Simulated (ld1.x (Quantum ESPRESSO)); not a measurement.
**Pseudopotential generation for Gd: PAW, PBEsol**

Do these settings give a usable potential? It is generated, then checked for transferability, scattering, ghosts and hardness.

The numbers are computed with ld1.x (Quantum ESPRESSO) 7.5 (PBEsol, scalar-relativistic, spin-unpolarised reference atom).

## 1. The atom and the settings

The settings as typed:

- element: gadolinium (Gd, Z = 64)
- type: PAW
- frozen core: [Kr] 4d10
- valence charge: 18
- reference configuration: 4f7 5s2 5p6 5d1 6s2 6p0
- partial waves: 5s (bound): rcut 1.70, rcutus 1.95 bohr; 6s (bound): rcut 1.70, rcutus 1.95 bohr; 5p (bound): rcut 2.25, rcutus 2.80 bohr; 6p (bound, empty): rcut 2.25, rcutus 2.80 bohr; 5d (bound): rcut 2.50, rcutus 3.45 bohr; 5d channel at 3.1 Ry: rcut 2.50, rcutus 3.45 bohr; 4f (bound): rcut 1.10, rcutus 1.50 bohr; 4f channel at 0.05 Ry: rcut 1.10, rcutus 1.50 bohr
- local potential: all-electron potential smoothed inside 2.65 bohr (lloc = -1)
- core correction: a·sin(br)/r model core inside 1.40 bohr
- augmentation charge: PSQ, radius 1.20 bohr

An earlier all-electron run gives the scale for the radii.

All-electron outer shells of the reference configuration (PBEsol, scalar-relativistic, ld1.x):

| shell | level (eV) | outermost node (bohr) | outermost maximum (bohr) |
| --- | --- | --- | --- |
| 4p | -276.08 | 0.29 | 0.54 |
| 4d | -147.59 | 0.27 | 0.56 |
| 5s | -49.77 | 0.65 | 1.20 |
| 5p | -27.28 | 0.70 | 1.35 |
| 4f | -8.73 | – | 0.56 |
| 6s | -4.15 | 1.60 | 3.37 |
| 5d | -2.56 | 0.79 | 1.97 |
| 6p | -1.31 | 1.92 | 4.55 |

## 2. The generation run

File Gd.in:

```
 &input
   title='Gd', zed=64., rel=1, dft='PBESOL', iswitch=3,
   config='[Xe] 4f7 5d1 6s2 6p0',
   nld=4, rlderiv=3.75, eminld=-6.0, emaxld=5.0, deld=0.02
 /
 &inputp
   pseudotype=3, lpaw=.true., tm=.true., lloc=-1, rcloc=2.65,
   nlcc=.true., rcore=1.40,
   which_augfun='PSQ', rmatch_augfun=1.20,
   file_pseudopw='Gd.UPF', file_wfcaegen='ae.wfc', file_wfcncgen='nc.wfc', file_beta='beta', file_chi='chi', file_wfcusgen='us.wfc'
 /
8
5S  1  0   2.00   0.00  1.70  1.95  0.0
6S  2  0   2.00   0.00  1.70  1.95  0.0
5P  2  1   6.00   0.00  2.25  2.80  0.0
6P  3  1   0.00   0.00  2.25  2.80  0.0
5D  3  2   1.00   0.00  2.50  3.45  0.0
5D  3  2   0.00   3.10  2.50  3.45  0.0
4F  4  3   7.00   0.00  1.10  1.50  0.0
4F  4  3   0.00   0.05  1.10  1.50  0.0
 &test
   configts(1)='4f7 5s2 5p6 5d1 6s2 6p0'
 /
```

On the command line:

```console
ld1.x < Gd.in > Gd.out
```

The output, Gd.out (without the banner and most projector matrices):

```text
     Program LD1 v.7.5
     --------------------------- All-electron run ----------------------------

     Gd
     scalar relativistic calculation

     atomic number is 64.00
     dft =PBESOL   lsd =0 sic =0 latt =0  beta=0.20 tr2=1.0E-14
     Exchange-correlation= PBESOL
                           (   1   4  10   8   0   0   0)
     mesh =1263 r(mesh) = 101.10069 a.u. xmin = -7.00 dx = 0.01250
     1 Ry =  13.60569312 eV, c = 137.03599908

     n l     nl                  e(Ry)          e(Ha)          e(eV)
     1 0     1S 1( 2.00)     -3681.1082     -1840.5541    -50084.0283
     2 0     2S 1( 2.00)      -607.8238      -303.9119     -8269.8645
     2 1     2P 1( 6.00)      -540.9448      -270.4724     -7359.9289
     3 0     3S 1( 2.00)      -134.7338       -67.3669     -1833.1461
     3 1     3P 1( 6.00)      -114.0191       -57.0095     -1551.3088
     4 0     4S 1( 2.00)       -27.1206       -13.5603      -368.9943
     4 1     4P 1( 6.00)       -20.2917       -10.1458      -276.0820
     3 2     3D 1(10.00)       -86.6671       -43.3336     -1179.1664
     5 0     5S 1( 2.00)        -3.6577        -1.8288       -49.7655
     5 1     5P 1( 6.00)        -2.0047        -1.0023       -27.2750
     4 2     4D 1(10.00)       -10.8480        -5.4240      -147.5952
     4 3     4F 1( 7.00)        -0.6418        -0.3209        -8.7323
     5 2     5D 1( 1.00)        -0.1878        -0.0939        -2.5545
     6 0     6S 1( 2.00)        -0.3049        -0.1525        -4.1484
     6 1     6P 1( 0.00)        -0.0966        -0.0483        -1.3144

     final scf error:  9.5E-15 reached in  33 iterations

     Etot =  -22534.555288 Ry,  -11267.277644 Ha, -306598.243908 eV

     Ekin =   24197.859601 Ry,   12098.929801 Ha,  329228.651965 eV
     Encl =  -54979.479472 Ry,  -27489.739736 Ha, -748033.925756 eV
     Eh   =    8736.374038 Ry,    4368.187019 Ha,  118864.424166 eV
     Exc  =    -489.309455 Ry,    -244.654727 Ha,   -6657.394283 eV

     normalization and overlap integrals

     s(1S/1S) =  1.000000  <r> =   0.0219  <r2> =    0.0007  r(max) =   0.0140
     s(2S/2S) =  1.000000  <r> =   0.0933  <r2> =    0.0103  r(max) =   0.0794
     s(2P/2P) =  1.000000  <r> =   0.0824  <r2> =    0.0083  r(max) =   0.0642
     s(3S/3S) =  1.000000  <r> =   0.2445  <r2> =    0.0683  r(max) =   0.2239
     s(3P/3P) =  1.000000  <r> =   0.2431  <r2> =    0.0685  r(max) =   0.2212
     s(4S/4S) =  1.000000  <r> =   0.5529  <r2> =    0.3451  r(max) =   0.5174
     s(4P/4P) =  1.000000  <r> =   0.5853  <r2> =    0.3896  r(max) =   0.5372
     s(3D/3D) =  1.000000  <r> =   0.2212  <r2> =    0.0575  r(max) =   0.1811
     s(5S/5S) =  1.000000  <r> =   1.3320  <r2> =    1.9961  r(max) =   1.1956
     s(5P/5P) =  1.000000  <r> =   1.5610  <r2> =    2.7705  r(max) =   1.3547
     s(4D/4D) =  1.000000  <r> =   0.6361  <r2> =    0.4694  r(max) =   0.5577
     s(4F/4F) =  1.000000  <r> =   0.8660  <r2> =    0.9897  r(max) =   0.5647
     s(5D/5D) =  1.000000  <r> =   2.8391  <r2> =    9.9858  r(max) =   1.9711
     s(6S/6S) =  1.000000  <r> =   3.9712  <r2> =   17.9125  r(max) =   3.3741
     s(6P/6P) =  1.000000  <r> =   5.5753  <r2> =   35.9320  r(max) =   4.5545

     ------------------------ End of All-electron run ------------------------

     --------------------- Generating PAW atomic setup --------------------

      Generating local potential from pseudized AE potential:
      Matching radius rcloc =   2.6500

      Local pseudo, rcloc= 2.628 Estimated cut-off energy=     3.60 Ry

      Computing core charge for nlcc:

       r > 1.41 : true rho core
       r < 1.41 : rho core = a sin(br)/r    a=   1.25  b=   2.02

      Integrated core pseudo-charge :   1.00
      Wfc-us  5S rcutus= 1.947  Estimated cut-off energy=    14.20 Ry
      Wfc-us  6S rcutus= 1.947  Estimated cut-off energy=    27.68 Ry
      Wfc-us  5P rcutus= 2.832  Estimated cut-off energy=    10.90 Ry
      Wfc-us  6P rcutus= 2.832  Estimated cut-off energy=    20.44 Ry
      Wfc-us  5D rcutus= 3.459  Estimated cut-off energy=     9.67 Ry
      Wfc-us  5D rcutus= 3.459  Estimated cut-off energy=    12.03 Ry
      Wfc-us  4F rcutus= 1.516  Estimated cut-off energy=    69.64 Ry
      Wfc-us  4F rcutus= 1.516  Estimated cut-off energy=    93.08 Ry

     Required augmentation: PSQ   radius:    1.200000

     Q pseudized with Bessel functions
     Expected ecutrho=     395.6662 due to l1=  3   l2=  3

     Estimated PAW energy = -675.281301 Ryd

     The PAW screened D coefficients
     2.58886     0.98785     0.00000     0.00000     0.00000     0.00000
     0.00000     0.00000
     0.98785     0.31424     0.00000     0.00000     0.00000     0.00000
     0.00000     0.00000
     0.00000     0.00000    -1.13536     0.30116     0.00000     0.00000
     0.00000     0.00000
     0.00000     0.00000     0.30116    -0.00942     0.00000     0.00000
     0.00000     0.00000
     0.00000     0.00000     0.00000     0.00000    -0.16225     0.06526
     0.00000     0.00000
     0.00000     0.00000     0.00000     0.00000     0.06526     0.43934
     0.00000     0.00000
     0.00000     0.00000     0.00000     0.00000     0.00000     0.00000
    -3.33285    -1.67104
     0.00000     0.00000     0.00000     0.00000     0.00000     0.00000
    -1.67104    -0.90400

     The PAW descreened D coefficients (US)
    -2.11338    -0.77960     0.00000     0.00000     0.00000     0.00000
     0.00000     0.00000
    -0.77960    -0.36278     0.00000     0.00000     0.00000     0.00000
     0.00000     0.00000
     0.00000     0.00000     0.51639    -0.54787     0.00000     0.00000
     0.00000     0.00000
     0.00000     0.00000    -0.54787    -1.27441     0.00000     0.00000
     0.00000     0.00000
     0.00000     0.00000     0.00000     0.00000     1.55923     2.54641
     0.00000     0.00000
     0.00000     0.00000     0.00000     0.00000     2.54641     0.86306
     0.00000     0.00000
     0.00000     0.00000     0.00000     0.00000     0.00000     0.00000
     1.92034     1.33428
     0.00000     0.00000     0.00000     0.00000     0.00000     0.00000
     1.33428     0.81699

     ------------------- End of pseudopotential generation -------------------

     [... the all-electron block is printed once more ...]


     Computing logarithmic derivative in   3.75237
     Computing logarithmic derivative in   3.75237
     Computing the partial wave expansion
     R is outside the sphere for l=    0 j= 0.00
     R is outside the sphere for l=    0 j= 0.00
     R is outside the sphere for l=    1 j= 0.00
     R is outside the sphere for l=    1 j= 0.00
     R is outside the sphere for l=    2 j= 0.00
     R is outside the sphere for l=    2 j= 0.00
     R is outside the sphere for l=    3 j= 0.00
     R is outside the sphere for l=    3 j= 0.00

     ---------------------- Testing the pseudopotential ----------------------

     Gd
     scalar relativistic calculation

     atomic number is 64.00   valence charge is 18.00
     dft = SLA  PW   PSX  PSC   lsd =0 sic =0 latt =0  beta=0.20 tr2=1.0E-14
     mesh =1263 r(mesh) = 101.10069 xmin = -7.00 dx = 0.01250

     n l     nl             e AE (Ry)        e PS (Ry)    De AE-PS (Ry)
     4 3     4F   1( 7.00)       -0.64181       -0.64222        0.00041
     1 0     5S   1( 2.00)       -3.65769       -3.65801        0.00031
     2 1     5P   1( 6.00)       -2.00468       -2.00491        0.00023
     3 2     5D   1( 1.00)       -0.18776       -0.18797        0.00021
     2 0     6S   1( 2.00)       -0.30490       -0.30493        0.00003
     3 1     6P   1( 0.00)       -0.09660       -0.09660       -0.00000

     eps = 9.1E-15  iter = 50

     Etot =  -22534.555288 Ry,  -11267.277644 Ha, -306598.243908 eV
     Etotps =  -675.281316 Ry,    -337.640658 Ha,   -9187.670351 eV

     Ekin =     423.518021 Ry,     211.759011 Ha,    5762.256232 eV
     Encl =    -813.008454 Ry,    -406.504227 Ha,  -11061.543526 eV
     Ehrt =     203.521727 Ry,     101.760863 Ha,    2769.054155 eV
     Ecxc =    -489.312610 Ry,    -244.656305 Ha,   -6657.437212 eV
     (Ecc =      -0.771603 Ry,      -0.385801 Ha,     -10.498191 eV)

     ---------------------- End of pseudopotential test ----------------------
```

Run time: 5.7 s. Hardware: 1 thread of AMD EPYC 7R43, shared host. This counts the later configuration tests of the new file too.

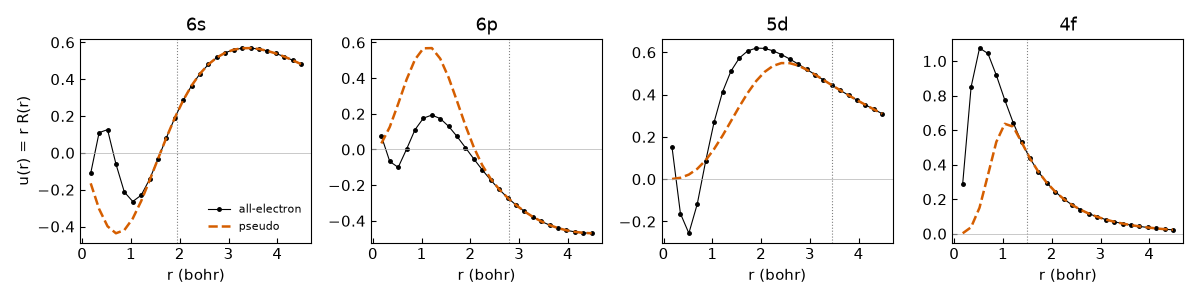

Bound waves of the atom and their pseudo partners (6s, 6p, 5d, 4f), with the matching radii dotted. The curves join 26 sampled radii, too few to resolve the innermost nodes.

## 3. Transferability test

File Gd.test.in:

```
 &input
   title='Gd', zed=64., rel=1, dft='PBESOL', iswitch=2,
   config='[Xe] 4f7 5d1 6s2 6p0'
 /
 &test
   file_pseudo='Gd.UPF', nconf=8,
   configts(1)='4f7 5s2 5p6 5d1 6s2 6p0',
   configts(2)='4f7 5s2 5p6 5d1 6s1 6p0',
   configts(3)='4f7 5s2 5p6 5d1 6s0 6p0',
   configts(4)='4f7 5s2 5p6 5d0 6s0 6p0',
   configts(5)='4f7 5s2 5p5 5d1 6s2 6p0',
   configts(6)='4f7 5s1 5p6 5d1 6s2 6p0',
   configts(7)='4f8 5s2 5p6 5d0 6s1 6p0',
   configts(8)='4f7 5s2 5p6 5d2 6s1 6p0'
 /
```

On the command line:

```console
ld1.x < Gd.test.in > Gd.test.out
```

Gd.test.out, the pseudopotential blocks:

```text
     ---------------------- Testing the pseudopotential ----------------------

     Gd
     scalar relativistic calculation

     atomic number is 64.00   valence charge is 18.00
     dft =SLA  PW   PSX  PSC   lsd =0 sic =0 latt =0  beta=0.20 tr2=1.0E-14
     mesh =1263 r(mesh) = 101.10069 xmin = -7.00 dx = 0.01250

     n l     nl             e AE (Ry)        e PS (Ry)    De AE-PS (Ry)
     4 3     4F   1( 7.00)       -0.64181       -0.64222        0.00041
     1 0     5S   1( 2.00)       -3.65769       -3.65801        0.00031
     2 1     5P   1( 6.00)       -2.00468       -2.00491        0.00023
     3 2     5D   1( 1.00)       -0.18776       -0.18797        0.00021
     2 0     6S   1( 2.00)       -0.30490       -0.30494        0.00003
     3 1     6P   1( 0.00)       -0.09660       -0.09660       -0.00000

     eps = 9.6E-15  iter = 39

     Etot =  -22534.555288 Ry,  -11267.277644 Ha, -306598.243911 eV
     Etotps =  -675.281321 Ry,    -337.640660 Ha,   -9187.670421 eV

     Ekin =     423.517795 Ry,     211.758897 Ha,    5762.253150 eV
     Encl =    -813.008222 Ry,    -406.504111 Ha,  -11061.540371 eV
     Ehrt =     203.521709 Ry,     101.760855 Ha,    2769.053919 eV
     Ecxc =    -489.312603 Ry,    -244.656302 Ha,   -6657.437119 eV
     (Ecc =      -0.771603 Ry,      -0.385801 Ha,     -10.498191 eV)

     ---------------------- End of pseudopotential test ----------------------
```

7 tests gave no usable energy difference (4f7 5s2 5p6 5d1 6s1 6p0; 4f7 5s2 5p6 5d1 6s0 6p0; 4f7 5s2 5p6 5d0 6s0 6p0; 4f7 5s2 5p5 5d1 6s2 6p0; others); the test run stopped with "negative rho".

## 4. Logarithmic derivatives

Taken from the files of the generation run. The phase is arctan(r·u′/u) with u = r·R, unwrapped, with energies in Ry. A pole is an energy at which the radial function vanishes at the test radius. The pseudo phase is shifted by a multiple of π to meet the all-electron one at the reference energy. Levels narrower than the energy grid can be missing from the poles. Left out: s, p, where the overlap operator is not positive , so their phases aren't trusted. The last column is the largest difference on the grid between −1 and +1 Ry.

| channel | radius (bohr) | reference (Ry) | poles AE | poles PS | window around the reference with phases within 0.05 rad (Ry) | largest difference near zero (rad) |
| --- | --- | --- | --- | --- | --- | --- |
| d | 3.75 | -0.19 | 0.08, 3.08 | 0.08, 3.08 | the whole range | 0.002 |
| f | 3.75 | -0.64 | -0.63, 2.03 | -0.63, 2.04 | below 3.2 | 0.000 |

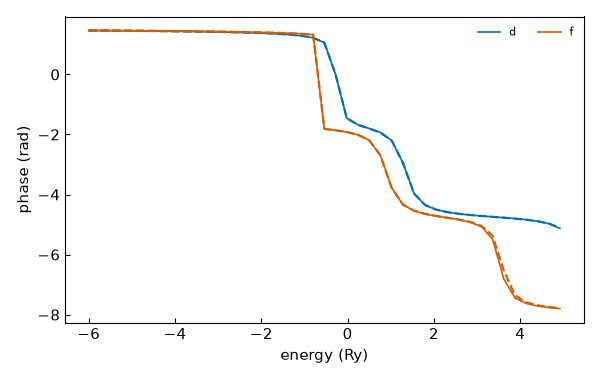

Phases by channel: all-electron solid, pseudo dashed.

## 5. Cutoff and ghost test in a Bessel basis

This step uses the generator's waves and projectors in a separate script. Basis: spherical Bessel functions vanishing at 20 bohr, q² up to the cutoff; potential fixed at the reference.

No cutoffs are read. The overlap operator is not positive in s, p (lowest eigenvalue -2.128), so the test is not defined there. The ghost test is not conclusive.

## 6. Results

| quantity | value |
| --- | --- |
| cutoffs | not determined |
| bound ghosts | not determined |
| configuration tests | no usable energy difference |
| largest phase difference near zero energy, channels read | 0.002 rad |
| lowest eigenvalue of the overlap (Bessel basis) | -2.128 (p) |
| density cutoff estimated by the generator | 396 Ry |

**Reading.** The overlap operator is not positive definite in s, p, so a plane-wave run would break down once the basis is large enough. The test run broke off, so later configurations gave nothing; no test gave an energy difference. No cutoffs are read. Ghosts could not be judged. Near zero energy the phases of the channels with partial waves that could be evaluated agree within 0.002 rad. These are tests on the free atom; a crystal test is still owed.
